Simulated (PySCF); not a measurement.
C6H4, triplet, SMILES `[c]1c[c]ccc1`.

PySCF calculation, B3LYP/def2-SVP, gas phase; geometry: GFN2-xTB. No frequency check shows the geometry to be a minimum. The stability of the open-shell solution wasn't checked. GFN2-xTB doesn't know the spin state, so this open-shell geometry is rough.

Geometry (Å), atoms numbered from 1:

```
C1       0.7347    1.1723    0.0000
C2       1.4527    0.0032    0.0000
C3       0.7408   -1.1684    0.0000
C4      -0.6246   -1.2169    0.0000
C5      -1.3073   -0.0029    0.0000
C6      -0.6309    1.2137    0.0000
H7       2.5341    0.0054    0.0000
H8      -1.1638   -2.1519    0.0000
H9      -2.3882   -0.0050    0.0000
H10     -1.1748    2.1459    0.0000
```

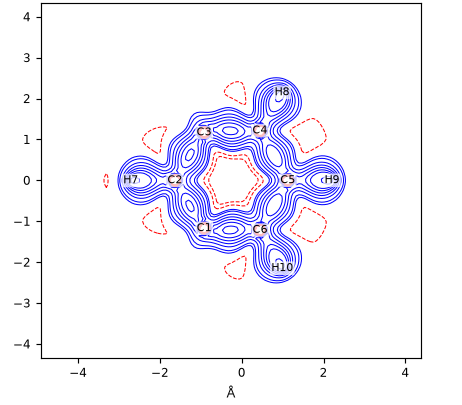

Deformation density (molecule less spherical, spin-averaged free atoms) in the molecular plane; contours at ±0.05 to ±0.8 e/Å³; solid blue lines: gain, dashed red lines: loss.

Question: Describe the bonding that the map shows.

Answer: C4–H8 and C6–H10: +0.71 e/Å³ at the bond critical point (bond length 1.08 Å, Mayer order 1.0). C5–H9: +0.71 e/Å³ at the bond critical point (bond length 1.08 Å, Mayer order 1.0). C2–H7: +0.69 e/Å³ at the bond critical point (bond length 1.08 Å, Mayer order 1.0). C3–C4 and C1–C6: +0.64 e/Å³ at the bond critical point (bond length 1.37 Å, Mayer order 1.4). C2–C3 and C1–C2: +0.63 e/Å³ at the bond critical point (bond length 1.37 Å, Mayer order 1.4). C5–C6 and C4–C5: +0.60 e/Å³ at the bond critical point (bond length 1.39 Å, Mayer order 1.4). In all, 2.3 electrons gather in the regions of gain relative to the promolecule.

Question: Where do the Hirshfeld charges lie?

Answer: The highest Hirshfeld charge is on H7 (+0.06 e), the lowest on C2 (−0.06 e).

Run time: 13 s on 1 thread of Intel(R) Xeon(R) Platinum 8488C (Sapphire Rapids), on a shared host, peak memory 0.44 GiB.
